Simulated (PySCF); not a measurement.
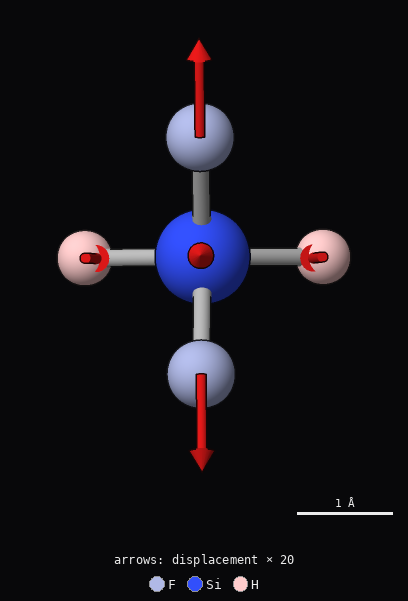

A relaxation of SiH2F2. The starting structure is drawn; red arrows show the displacements, magnified 20 times. The two geometries are superimposed by the best rigid fit.

The picture is a ball-and-stick view, seen face on.

The start comes from GFN2-xTB.

The calculation used PBE0-D3(BJ)/def2-SVP geometry optimisation, gas phase (PySCF 2.14.0, density-fitted response routines). 

What happened in the run?

The largest moves after the best rigid fit, 0.054 Å, are those of F atoms. By element the largest moves are F 0.054 Å, Si 0.051 Å, H 0.037 Å. Some distances before and after: H–Si 1.443 → 1.480 Å, F–Si 1.594 → 1.611 Å. Bond angles that change, for instance: H–Si–H 120.7° → 114.6°, F–Si–F 103.0° → 107.5°. After 12 geometry steps the energy has fallen by 0.092 eV. Largest force component: 0.9 eV/Å at the start, 0.0033 eV/Å at the end. The forces were under the threshold at step 3 (counted from 0), but the run went on from there.

The PBE0-D3(BJ)/def2-SVP geometry optimisation behind this (5 atoms in its input) took 8.4 s (wall time) on one thread (processor not recorded).
